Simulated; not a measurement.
# Angle-resolved view of PtSe2 on SnS2, part 2 of 4

Aim: the bands of PtSe2 on SnS2, sorted by sheet, and how their edges line up.

DFT, PBEsol, plane-wave PAW, default files, scalar-relativistic (the session's first sound run).

So far, work function, upper face (eV): step 2 (relaxing the atoms) 5.43.

## 3. Effective bands

The two sheets share one cell, so nothing needs unfolding; each state is weighed by the sheet it lies on.

File input.yaml:

```yaml
crystal:
  lattice:
    - [3.69992344, 0.0, 0.0]
    - [-1.84996172, 3.2042276911, 0.0]
    - [0.0, 0.0, 22.6030643076]
  atoms:
    - { symbol: Se, position: [0.6666666667, 0.3333333333, 0.6770458828] }
    - { symbol: Pt, position: [0.0, 0.0, 0.6194798981] }
    - { symbol: Se, position: [0.3333333333, 0.6666666667, 0.5632493893] }
    - { symbol: S, position: [0.6666666667, 0.3333333333, 0.4530669005] }
    - { symbol: Sn, position: [0.3333333333, 0.6666666667, 0.388506935] }
    - { symbol: S, position: [0.0, 0.0, 0.3246107683] }
kpoints:
  mp_grid: { grid: [12, 12, 1] }
scf:
  occupations: { method: fermi_dirac, width: 0.02 }
  n_extra_bands: 9
hamiltonian:
  xc: pbesol
  pseudopotentials: { kind: paw }
output:
  forces: true
  write_potential: true
  volumetric_format: []
  efg: { contact_densities: true }
  dos:
    projected: true
    de: 0.05
    e_range: [-30, 12]
    method: { smearing: { sigma: 0.12, scheme: gaussian } }
  eigenstates:
    kpoints:
      - [-0.33333333, -0.33333333, 0.0]
      - [-0.36666667, -0.31666667, 0.0]
      - [-0.4, -0.3, 0.0]
      - [-0.43333333, -0.28333333, 0.0]
      - [-0.46666667, -0.26666667, 0.0]
      - [0.5, -0.25, 0.0]
      # [... 40 more points ...]
      - [-0.36666667, -0.36666667, 0.0]
      - [-0.35, -0.35, 0.0]
    e_range: [-6.0, 4.0]
    unfold:
      supercell_matrix: [[1, 1, 0], [-1, 0, 0], [0, 0, 1]]
      layers: { axis: 3, edges: [0.024918, 0.508157, 0.976738] }
efield:
  axis: 3
  dipole_correction: true
```

Run with:

```console
$ dft run input.yaml --threads 4 --pin off --max-ram 12288MiB --backend cpu --events-out ev --progress --plain --runs-dir out
```

Numbers of over 12 decimals in the logs are rounded to 6 here.

Log:

```text
[...]
Sn, Pt: output.efg is read without spin–orbit coupling, which moves field gradients at and beside such atoms by some per cent and up to a factor of two; PAW files take it under magnetization.noncollinear and magnetization.spin_orbit
[...]
Crystal: 6 atoms, lattice volume = 267.968 Å³
Basis set: ecut = 420 eV, 5235 PW (Γ), exchange–correlation on 50×50×320 points (8 copies of the dense FFT grid, shifted against one another)
Bands: 47, of which v1, the nominal top of the filled ones, is band 38 counted from 1 (37 counted from 0)
Symmetry: 6 space group operations
[...]
k-points: 19 of 144 (time reversal used)
[...]
SCF iter   1: F=—  HF=-30954.165757 eV  |F-HF|=—  |Δ(HF+E_count)|=         —  Δρ=3.69e-3  dr2=1.50e-1  ethr=1.77e-3  p=0.027 e·Å  D=1.86e-2 V/Å  ΔV_dip=-0.42 eV  dr2_dipole=4.13e-2  V_vac-E_F(+/−)=5.11/5.53 eV  ⟨swp⟩=9.7  Hψ=4133  notcnv=0
[...]
SCF iter  10: F=-30954.128679 eV  HF=-30954.128679 eV  |F-HF|=2.31e-9  |Δ(HF+E_count)|=   1.18e-8  Δρ=1.14e-6  dr2=1.17e-8  ethr=1.32e-10  p=-0.004 e·Å  D=-2.52e-3 V/Å  ΔV_dip=0.06 eV  dr2_dipole=4.49e-9  V_vac-E_F(+/−)=5.43/5.37 eV  ⟨swp⟩=19.0  Hψ=6660  notcnv=0
SCF 1 converged in 10 iterations: F = -30954.128679 eV  dr2 = 1.17e-8
[...]
NSCF: frozen V_eff on 48 k-points
efield: sawtooth ramp at fractional position 0.9508 (kept from the solve that this one continues, or follows in the run), width 0.1000; the density the first Hamiltonian is built on has a dipole p = -0.004 e·Å; the dipole correction subtracts the counter field D = -2.52e-3 V/Å, which shifts the + side's vacuum level by +0.06 eV against the − side's; the planar-averaged density in the ramp window peaks in size at 4.2e-6 e/Å³
SCF converged after 10 iterations
Free energy (F): -30954.128679 eV
[...]
Internal energy: -30954.127122 eV  (E = F + TS)
E sigma→0 (E₀):  -30954.127901 eV
Entropy (-TS):   -0.001557 eV (-0.259 meV/atom)
Fermi energy:    1.979081 eV
Dipole field:    D = -0.002444 V/Å  (p = -0.003619 e·Å, saw-weighted, corrected)
Work function:   Φ+ = 5.4262 eV   Φ− = 5.3710 eV
[...]
--- Forces (eV/Å), atoms counted from 1 ---
  atom   1  Se    -0.00000000    -0.00000000     0.09181858
  atom   2  Pt     0.00000000     0.00000000     0.06216588
  atom   3  Se    -0.00000000     0.00000000     0.04264641
  atom   4  S      0.00000000    -0.00000000    -0.04033261
  atom   5  Sn     0.00000000     0.00000000    -0.08859805
  atom   6  S      0.00000000     0.00000000    -0.06767898
  max |Σ_I F_I| component: 2.12e-5 eV/Å
--- PAW observables at the nuclei: V_zz in 10²¹ V/m², potentials from the cell's mean, atoms counted from 1 ---
  atom   1  Se V_zz =    -9.883178   η = 0.0000   by run symmetry: allowed
            electrostatic potential = -4703.422333 V   contact ρ = 262405.754516 e/Å³
  atom   2  Pt V_zz =    +8.737050   η = 0.0000   by run symmetry: allowed
            electrostatic potential = -16102.908711 V   contact ρ = 12069405.055950 e/Å³
  atom   3  Se V_zz =    -7.121090   η = 0.0000   by run symmetry: allowed
            electrostatic potential = -4703.272175 V   contact ρ = 262408.018365 e/Å³
  atom   4  S  V_zz =    -4.860861   η = 0.0000   by run symmetry: allowed
            electrostatic potential = -1627.342261 V   contact ρ = 19705.583292 e/Å³
  atom   5  Sn V_zz =    +1.472087   η = 0.0000   by run symmetry: allowed
            electrostatic potential = -8162.913905 V   contact ρ = 1234530.374127 e/Å³
  atom   6  S  V_zz =    -6.274627   η = -0.0000   by run symmetry: allowed
            electrostatic potential = -1627.445494 V   contact ρ = 19704.595669 e/Å³
--- Band table (eV; the first three rows and the last of 19) ---
  k-point 0: bands = [... 34 lower, 0.4759, 1.3535, 1.5827, 1.5827, 3.1793, 4.0826, 4.6851, 4.6851, ... 5 higher]
  k-point 1: bands = [... 34 lower, 0.3550, 1.4003, 1.5898, 1.7426, 3.3392, 4.1872, 4.4824, 4.5623, ... 5 higher]
  k-point 2: bands = [... 34 lower, 0.3813, 1.4027, 1.5224, 1.9187, 3.1217, 3.6176, 4.3429, 5.0865, ... 5 higher]
  k-point 18: bands = [... 34 lower, -0.3004, 0.0316, 0.5820, 0.6919, 3.0057, 3.6832, 3.7784, 6.4464, ... 5 higher]
```

It took 24 s on 4 threads of Arm Neoverse V2, shared host; peak memory 0.69 GiB; 92 s of CPU time.

In the SCF lines HF is the Harris–Foulkes energy and dr2 the Hartree energy of the density residual, in eV; the loop may stop once dr2 is under the threshold and the program's other checks hold. Hψ counts applications of the Hamiltonian.

This step gave:

* free energy: -30954.1287 eV
* energy at zero smearing: -30954.1279 eV
* smearing term TS: 0.001557 eV
* zero of energy: valence-band maximum
* share of occupied states in no projected shell: 0.0071 of the occupied states in the window

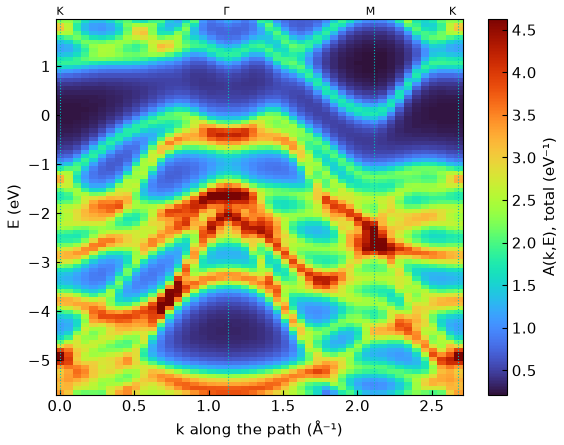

A(k,E), total over k along the path and E. Zero: top of the filled bands on the mesh.

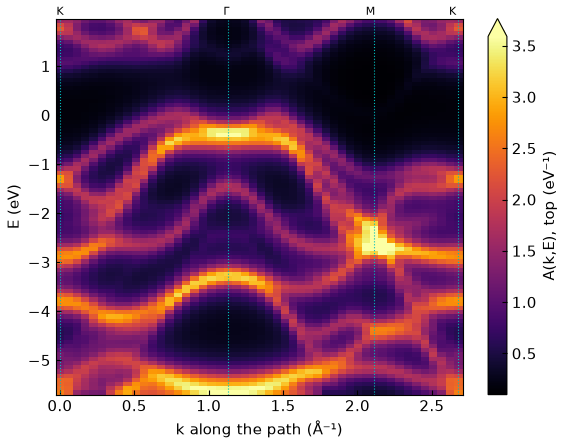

A(k,E), top over k along the path and E. Zero: top of the filled bands on the mesh.

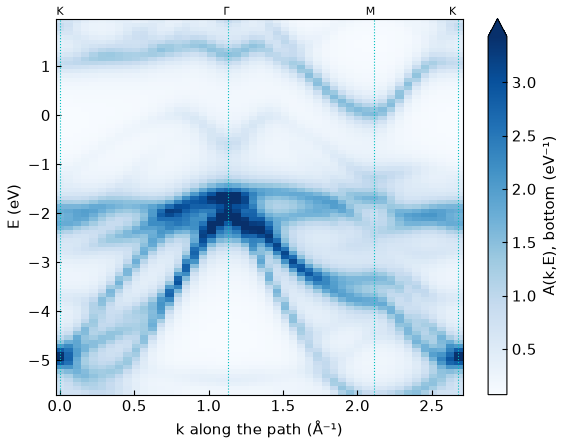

A(k,E), bottom over k along the path and E. Zero: top of the filled bands on the mesh.

Peaks of A(k,E) at the labelled points: for each region the eleven nearest the zero at most, each over 6 % of that point's highest, and the highest may be left out; weight and spread sum the levels within three half widths or 0.3 eV, so near peaks share levels. Peaks of the spectral function, the first 40 of 59 rows:

| point | weight on | E (eV) | A (1/eV) | weight near the peak | rms spread of levels (eV) |
| --- | --- | --- | --- | --- | --- |
| K | total | -5.4 | 3.244 | 6 | 0.391 |
| K | total | -4.94 | 4.729 | 4 | 0.215 |
| K | total | -3.78 | 3.275 | 2 | 0.068 |
| K | total | -2.86 | 3.181 | 2 | 0.085 |
| K | total | -2.22 | 2.58 | 3 | 0.361 |
| K | total | -1.92 | 2.567 | 3 | 0.364 |
| K | total | -1.3 | 3.305 | 2 | 0.055 |
| K | total | 1.08 | 1.878 | 1 | 0 |
| K | total | 1.78 | 3.161 | 2 | 0.048 |
| K | top | -5.44 | 2.431 | 2.981 | 0.283 |
| K | top | -4.94 | 1.243 | 1.487 | 0.24 |
| K | top | -3.8 | 2.79 | 1.781 | 0.067 |
| K | top | -2.9 | 2.706 | 1.82 | 0.085 |
| K | top | -1.3 | 2.884 | 1.863 | 0.055 |
| K | top | 1.08 | 0.964 | 0.472 | 0 |
| K | top | 1.78 | 2.285 | 1.457 | 0.046 |
| K | bottom | -4.94 | 3.486 | 2.513 | 0.094 |
| K | bottom | -3.72 | 0.517 | 0.219 | 0.014 |
| K | bottom | -2.22 | 1.788 | 1.853 | 0.261 |
| K | bottom | -1.94 | 1.775 | 1.749 | 0.216 |
| K | bottom | 1.06 | 0.915 | 0.528 | 0 |
| K | bottom | 1.82 | 0.909 | 0.543 | 0.034 |
| Γ | total | -5.62 | 3.879 | 3 | 0.12 |
| Γ | total | -3.28 | 3.49 | 2 | 0 |
| Γ | total | -2.04 | 4.524 | 6 | 0.328 |
| Γ | total | -1.64 | 4.941 | 5 | 0.239 |
| Γ | total | -0.38 | 4.177 | 3 | 0.108 |
| Γ | total | 1.24 | 1.859 | 1 | 0 |
| Γ | top | -5.64 | 3.695 | 2.76 | 0.114 |
| Γ | top | -3.28 | 3.281 | 1.999 | 0 |
| Γ | top | -2.44 | 0.739 | 0.296 | 0.101 |
| Γ | top | -1.46 | 1.753 | 0.991 | 0.092 |
| Γ | top | -0.38 | 3.656 | 2.581 | 0.098 |
| Γ | top | 1.24 | 0.393 | 0.161 | 0 |
| Γ | bottom | -5.4 | 0.41 | 0.24 | 0.021 |
| Γ | bottom | -2.04 | 4.07 | 4.736 | 0.281 |
| Γ | bottom | -1.68 | 3.958 | 4.009 | 0.203 |
| Γ | bottom | -0.6 | 0.847 | 0.419 | 0.063 |
| Γ | bottom | 1.24 | 1.466 | 0.839 | 0 |
| M | total | -4.4 | 3.206 | 3 | 0.291 |

The DOS has structure finer than the step of the table below, so its rows give means over 2 eV, whole bins alone (the curve runs from -24.0 to 4.71 eV). Peaks (eV: height): total -22.1: 36.7, -12.8: 8.30, -5.3: 8.34, -2.7: 9.22; S 3p -5.6: 1.38, -4.5: 1.51, -3.4: 2.04, -1.9: 5.37; Pt 5d -5.3: 3.58, -3.5: 2.41, -2.7: 5.15, 2.1: 1.52; Se 4p -5.3: 2.87, -0.4: 2.51, 1.6: 2.24, 2.1: 3.48; S 3s -13.0: 1.63, -12.4: 4.96.

* holds the states left over by the projection beside any projected weight of its own. DOS against E, zero at the top of the filled bands on the mesh; means over each step; 7 of 11 lines; values in states/eV/cell:

| E (eV) | total | S 3p | Pt 5d | Se 4p | S 3s | Se 4s | Sn 5p |
| --- | --- | --- | --- | --- | --- | --- | --- |
| -22 | 5.00 | 0.0141 | 0 | 4.8e-5 | 0.0105 | 0 | 0.00163 |
| -20 | 0 | 0 | 0 | 0 | 0 | 0 | 0 |
| -18 | 0 | 0 | 0 | 0 | 0 | 0 | 0 |
| -16 | 0.00680 | 1.9e-4 | 0 | 3.1e-5 | 0.00339 | 7.8e-4 | 1.4e-4 |
| -14 | 1.81 | 0.0334 | 0.0371 | 0.0352 | 0.582 | 0.703 | 0.168 |
| -12 | 2.18 | 0.0119 | 0.0945 | 0.0153 | 0.907 | 0.972 | 0.136 |
| -10 | 0 | 0 | 0 | 0 | 0 | 0 | 0 |
| -8 | 0.735 | 0.270 | 0.00116 | 0.00597 | 0.0864 | 3.0e-4 | 0.00338 |
| -6 | 3.37 | 0.539 | 1.11 | 1.12 | 0.103 | 0.0578 | 0.190 |
| -4 | 4.43 | 1.35 | 1.45 | 0.936 | 0.0702 | 0.0808 | 0.413 |
| -2 | 5.11 | 2.19 | 1.42 | 1.18 | 0.0184 | 0.0632 | 0.0800 |
| 0 | 1.86 | 0.357 | 0.256 | 0.980 | 0.0129 | 0.00867 | 0.0201 |
| 2 | 2.56 | 0.325 | 0.555 | 1.24 | 0.0269 | 0.0461 | 0.0748 |

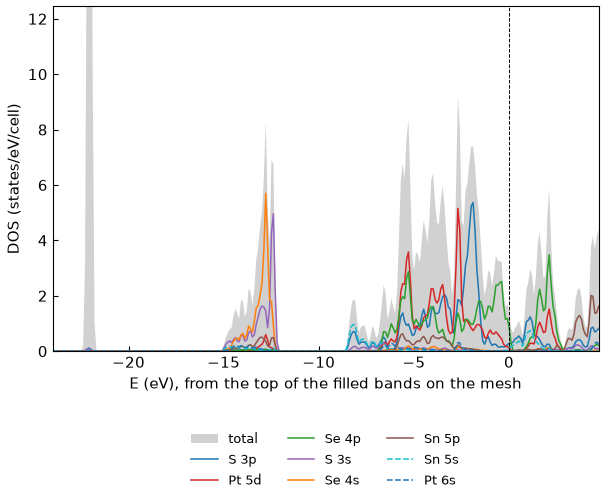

DOS, plotted against E. The peaks of deep states run off the scale.

Simulated valence spectra by photon energy, shown to 13 eV, since a deeper line would dwarf them at some energies; the 100 % can be that line's tail at the edge; this run's widths, added to any smearing of the DOS itself: Gaussian 0.2 eV, Lorentzian 0.05 eV. The intensity by binding energy, zero at the top of the filled bands on the mesh; values in % of the maximum within 13 eV:

| binding energy (eV) | 21.2 eV | 100 eV | 1486.7 eV | 2150 eV | 5950 eV |
| --- | --- | --- | --- | --- | --- |
| -1 | 0.267 | 0.193 | 0.216 | 0.205 | 0.193 |
| 0 | 10.6 | 5.40 | 7.19 | 6.64 | 6.01 |
| 1 | 35.4 | 23.0 | 26.9 | 25.7 | 23.8 |
| 2 | 47.4 | 46.9 | 37.2 | 34.2 | 30.6 |
| 3 | 30.5 | 30.8 | 29.2 | 28.8 | 28.3 |
| 4 | 66.7 | 59.8 | 61.7 | 60.7 | 60.1 |
| 5 | 42.2 | 35.1 | 37.9 | 37.2 | 36.8 |
| 6 | 21.2 | 15.6 | 18.3 | 17.8 | 18.0 |
| 7 | 1.89 | 2.84 | 3.44 | 3.42 | 4.70 |
| 8 | 1.90 | 3.84 | 4.82 | 4.93 | 8.08 |
| 9 | 0.129 | 0.168 | 0.201 | 0.198 | 0.246 |
| 10 | 0.0749 | 0.126 | 0.155 | 0.152 | 0.179 |
| 11 | 0.0521 | 0.181 | 0.229 | 0.227 | 0.285 |
| 12 | - | 1.27 | 1.77 | 1.75 | 2.24 |

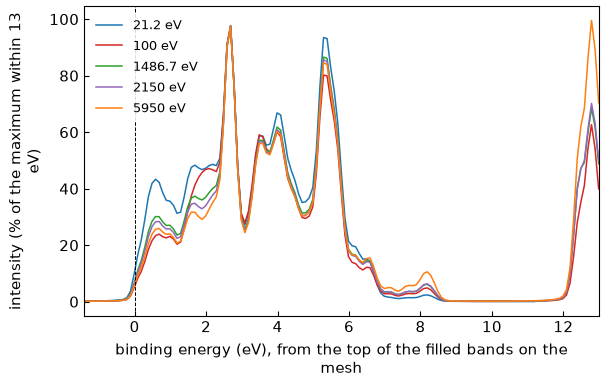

Intensity against binding energy.

Maxima picked by a test of local sharpness, so broad peaks and shoulders can be missing; peaks within 0.45 eV of a curve's cut are left out. Valence peaks, by row, the first 40 of 53 rows:

| photon energy (eV) | binding energy (eV) | height (% of the maximum within 13 eV) | main shell | its share (%) |
| --- | --- | --- | --- | --- |
| 21.2 | 6.511 | 15.32 | Se 4p | 51.48 |
| 21.2 | 5.311 | 95.75 | Pt 5d | 63.71 |
| 21.2 | 4.011 | 67.65 | Pt 5d | 62.14 |
| 21.2 | 3.511 | 59.61 | Pt 5d | 72.59 |
| 21.2 | 2.661 | 100 | Pt 5d | 79.29 |
| 21.2 | 2.161 | 48.61 | Pt 5d | 44.57 |
| 21.2 | 1.661 | 48.45 | Se 4p | 42.19 |
| 21.2 | 0.6115 | 43.44 | Se 4p | 69.55 |
| 100 | 22.06 | 191.7 | Sn 4d | 99.68 |
| 100 | 12.76 | 62.71 | Se 4s | 74.53 |
| 100 | 8.161 | 4.95 | S 3p | 62.04 |
| 100 | 6.561 | 12.43 | Pt 5d | 50.53 |
| 100 | 5.311 | 82.13 | Pt 5d | 80.45 |
| 100 | 4.011 | 60.59 | Pt 5d | 75.16 |
| 100 | 3.511 | 59.84 | Pt 5d | 78.33 |
| 100 | 2.661 | 100 | Pt 5d | 85.89 |
| 100 | 2.061 | 47.14 | Pt 5d | 44.59 |
| 100 | 1.011 | 23.14 | Pt 5d | 64.09 |
| 100 | 0.6615 | 24.01 | Pt 5d | 57.97 |
| 1487 | 22.06 | 670.8 | Sn 4d | 99.92 |
| 1487 | 14.01 | 12.26 | Se 4s | 52.15 |
| 1487 | 12.81 | 68.86 | Se 4s | 68.99 |
| 1487 | 8.161 | 6.25 | Sn 5s | 60.44 |
| 1487 | 6.511 | 14.84 | Pt 5d | 44.01 |
| 1487 | 5.311 | 88.63 | Pt 5d | 74.74 |
| 1487 | 4.011 | 62.5 | Pt 5d | 73.04 |
| 1487 | 3.511 | 58.03 | Pt 5d | 80.97 |
| 1487 | 2.661 | 100 | Pt 5d | 86.11 |
| 1487 | 1.661 | 37.45 | Pt 5d | 54.26 |
| 1487 | 0.6615 | 30.39 | Se 4p | 51.41 |
| 2150 | 22.06 | 536.4 | Sn 4d | 99.91 |
| 2150 | 14.01 | 12.57 | Se 4s | 53.29 |
| 2150 | 12.81 | 70.51 | Se 4s | 69.97 |
| 2150 | 8.161 | 6.411 | Sn 5s | 67.52 |
| 2150 | 6.511 | 14.42 | Pt 5d | 46.18 |
| 2150 | 5.311 | 87.6 | Pt 5d | 77.11 |
| 2150 | 4.011 | 61.51 | Pt 5d | 75.68 |
| 2150 | 3.511 | 57.49 | Pt 5d | 83.35 |
| 2150 | 2.661 | 100 | Pt 5d | 87.8 |
| 2150 | 1.661 | 35.01 | Pt 5d | 59.19 |

From the Fermi level. The planar mean, electrostatic potential by z:

| z (Å) | planar mean, electrostatic potential (eV) |
| --- | --- |
| 0 | 5.40 |
| 1 | 5.37 |
| 2 | 5.37 |
| 3 | 5.37 |
| 4 | 5.37 |
| 5 | 5.34 |
| 6 | 4.75 |
| 7 | -3.72 |
| 8 | -5.95 |
| 9 | -2.84 |
| 10 | -6.13 |
| 11 | 1.36 |
| 12 | 0.0818 |
| 13 | -4.69 |
| 14 | -13.0 |
| 15 | -4.62 |
| 16 | -0.0519 |
| 17 | 5.12 |
| 18 | 5.41 |
| 19 | 5.43 |
| 20 | 5.43 |
| 21 | 5.43 |
| 22 | 5.41 |

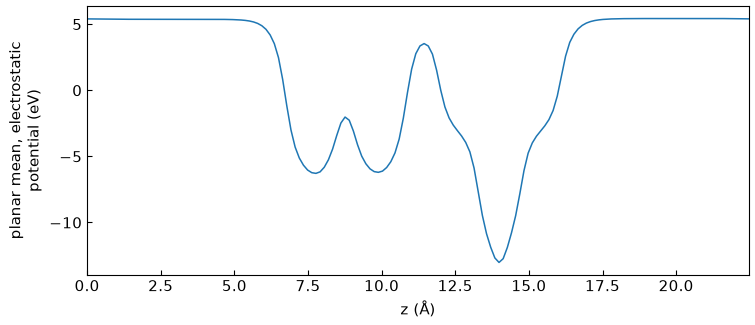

Planar mean, electrostatic potential, plotted against z.

The intensity has structure finer than the step of the table below, so its rows give means over 2.5 eV, whole bins alone (the curve runs from -24.0 to 1.41 eV). Peaks (eV: height): Se K-beta valence -1.29: 100.0; Se K-beta valence, E along x -5.09: 100; Se K-beta valence, E along y -5.09: 100; Se K-beta valence, E along z -1.09: 121; Se L3-N1 -12.89: 99.8.

Shapes are the site's partial DOS without matrix elements, which overweights lines from ligand s bands. Intensity against emission energy less the core level's binding energy, zero at the top of the filled bands on the mesh; means over each step; 7 of 11 lines; values in % of the unpolarised maximum:

| emission energy less the core level's binding energy (eV) | Se K-beta valence | Se K-beta valence, E along x | Se K-beta valence, E along y | Se K-beta valence, E along z | Se L3-N1 | Pt L-beta5 | S K-beta |
| --- | --- | --- | --- | --- | --- | --- | --- |
| -22.5 | 0.931 | 0.921 | 0.921 | 0.952 | 0.427 | 2.76 | 0.420 |
| -20.0 | 1.27 | 1.25 | 1.25 | 1.30 | 0.803 | 3.79 | 0.153 |
| -17.5 | 1.90 | 1.84 | 1.84 | 2.01 | 2.13 | 5.62 | 0.189 |
| -15.0 | 3.71 | 3.36 | 3.36 | 4.42 | 18.7 | 9.29 | 0.762 |
| -12.5 | 5.98 | 5.59 | 5.59 | 6.77 | 58.6 | 14.8 | 1.11 |
| -10.0 | 9.57 | 9.95 | 9.95 | 8.79 | 4.97 | 23.3 | 1.53 |
| -7.5 | 34.5 | 37.6 | 37.6 | 28.2 | 2.13 | 48.7 | 11.1 |
| -5.0 | 89.3 | 93.5 | 93.5 | 80.8 | 5.26 | 89.1 | 32.2 |
| -2.5 | 91.2 | 87.9 | 87.9 | 97.8 | 4.22 | 90.8 | 66.5 |
| 0.0 | 68.6 | 60.5 | 60.5 | 84.8 | 1.05 | 51.8 | 10.3 |

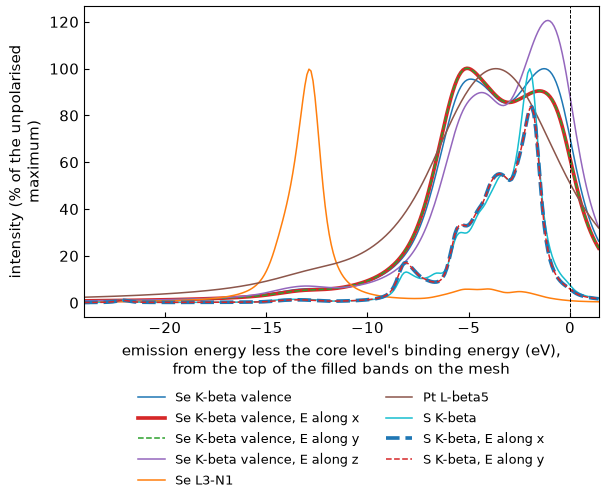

Intensity against emission energy less the core level's binding energy.

Sums over each group's atoms; left-over states aren't shared out by site. Site centres, by row:

| group | element | shell | occupied states | centre of occupied part (eV) | centre up to the window's top (eV) |
| --- | --- | --- | --- | --- | --- |
| upper | Se | 4s | 3.764 | -12.07 | -11.66 |
| upper | Se | 4p | 8.434 | -3.235 | -1.964 |
| upper | Pt | 6s | 0.7818 | -7.787 | -5.955 |
| upper | Pt | 5d | 8.701 | -3.904 | -3.218 |
| lower | S | 3s | 3.577 | -11.89 | -10.74 |
| lower | S | 3p | 9.028 | -3.534 | -2.524 |
| lower | Sn | 5s | 1.251 | -8.821 | -5.309 |
| lower | Sn | 5p | 1.996 | -6.976 | -1.422 |
| lower | Sn | 4d | 9.998 | -21.98 | -21.97 |

Window up to 4.7 eV. Shell moments, by row:

| element | shell | occupied states an atom | centre of occupied part (eV) | rms width of occupied part (eV) | centre up to the window's top (eV) | rms width up to the window's top (eV) |
| --- | --- | --- | --- | --- | --- | --- |
| Se | 4s | 1.882 | -12.07 | 2.97 | -11.66 | 3.754 |
| Se | 4p | 4.217 | -3.235 | 2.318 | -1.964 | 3.033 |
| Pt | 6s | 0.7818 | -7.787 | 4.599 | -5.955 | 6.069 |
| Pt | 6p* | 0.3816 | -3.27 | 2.344 | 1.774 | 3.475 |
| Pt | 5d | 8.701 | -3.904 | 2.179 | -3.218 | 2.778 |
| S | 3s | 1.788 | -11.89 | 2.957 | -10.74 | 4.938 |
| S | 3p | 4.514 | -3.534 | 2.301 | -2.524 | 3.113 |
| Sn | 5s | 1.251 | -8.821 | 3.091 | -5.309 | 5.35 |
| Sn | 5p | 1.996 | -6.976 | 4.284 | -1.422 | 6.242 |
| Sn | 4d | 9.998 | -21.98 | 1.124 | -21.97 | 1.157 |

The spectra weight each projected shell by its atomic cross section (Dirac–Hartree–Slater) and angular factor, for unpolarised light with the analyser at 60° from the beam. Broadening, on top of any smearing of the DOS itself: a Gaussian of 0.2 eV and a Lorentzian of 0.05 eV plus 0 times the binding energy (full widths), Fermi edge at 300 K. Each atom is damped by exp[−depth/(λ cos θ)], θ = 45° from the normal, λ from the universal curve. Curves are cut 10 eV under the photon energy, above any shell that the free atom's threshold puts out of reach, or at the lower edge of the window: 11.2 eV at 21.2 eV, 24 eV at 100 eV, 24 eV at 1486.7 eV, 24 eV at 2150 eV and 24 eV at 5950 eV. A star in tables and legends marks shells that hold the states left over by the projection (0.7 % of the filled ones), a stand-in for orbitals that the files don't project on. Dipole terms alone, which is rough above 3 keV; no background, satellites or final-state effects.

(Continued in part 3 of 4.)

[Logs are printed without paths, hosts, clocks, repeated set-up lines and the standing remarks that a program may print on its own settings, such as how far it seeks lower states.]

[Hosts, paths, dates, database ids (printed as entryN), source tags and the programs' standing remarks are cut or masked in the printed files.]

[Maps of the electrostatic potential energy from the program leave out the sawtooth potential of an applied field or a dipole correction, so their vacuum need not be flat; work functions include it.]
